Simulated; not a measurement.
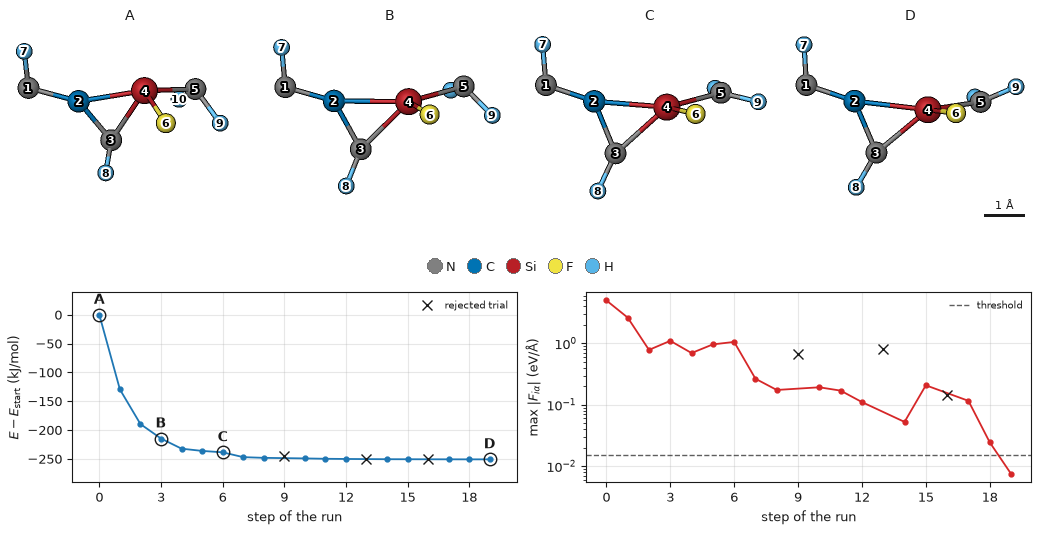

Frames of a relaxation of CH4FN3Si, marked on the history of the run. The picture is a ball-and-stick view, seen from a free direction.

The run was meant to prepare an end point of a later path (inversion) calculation, from a guessed geometry; whether the relaxed structure still is that end point isn't judged here.

All numbers below come from RKS PBE/def2-SVP. (no spin polarisation; force threshold 0.015 eV/Å; at most 40 steps)

Q: Describe the path.

A: After 16 accepted moves (19 points after the start) the energy has fallen by 250.7 kJ/mol. Largest force component: 5 eV/Å at the start, 0.0075 eV/Å at the end. The line search rejected the trial steps at points 9, 13, 16 of the run, counted from 0. H9 moves most after the best rigid fit: 1.00 Å. Largest moves by element: H 1.00 Å, N 0.59 Å, Si 0.49 Å, F 0.37 Å, C 0.19 Å. Among the contacts that change: C2–Si4 1.722 → 1.865 Å, C2–N3 1.321 → 1.414 Å, Si4–N5 1.641 → 1.711 Å, N3–H8 0.964 → 1.029 Å. Among the angles between lasting bonds that change: Si4–N3–H8 117.6° → 160.3°, N3–Si4–N5 96.6° → 120.4°, N3–Si4–F6 99.8° → 119.7°. From step 0 to 3: H8 moves most (0.59 Å), energy −214.6 kJ/mol. From step 3 to 6: H9 moves most (0.41 Å), energy −23.9 kJ/mol. From step 6 to 19: H9 moves most (0.38 Å), energy −12.2 kJ/mol.

```csv
step,"E − E(0), kJ/mol","largest force component, eV/Å",note
0,0.00,5.0140,
1,-129.43,2.6342,
2,-189.52,0.7840,
3,-214.60,1.1013,
4,-232.18,0.6967,
5,-236.07,0.9641,
6,-238.52,1.0569,
7,-246.88,0.2658,
8,-248.10,0.1744,
9,-244.30,0.6669,rejected
10,-249.10,0.1928,
11,-249.74,0.1702,
12,-250.05,0.1108,
13,-249.58,0.8011,rejected
14,-250.47,0.0526,
15,-250.53,0.2079,
16,-250.41,0.1454,rejected
17,-250.66,0.1161,
18,-250.72,0.0245,
19,-250.72,0.0075,
```

Timing: the PBE/def2-SVP relaxation behind this (10 atoms in its input) needed 28 s of wall time on 2 threads of Intel Xeon Platinum 8488C (Sapphire Rapids), with a peak memory of 0.17 GiB. Launch command: `dft run input.yaml --threads 2 --pin off --max-ram 3072MiB --backend cpu --events-out ev --progress --plain --runs-dir out`. The host was shared, so the time is rough. The program was a development build.
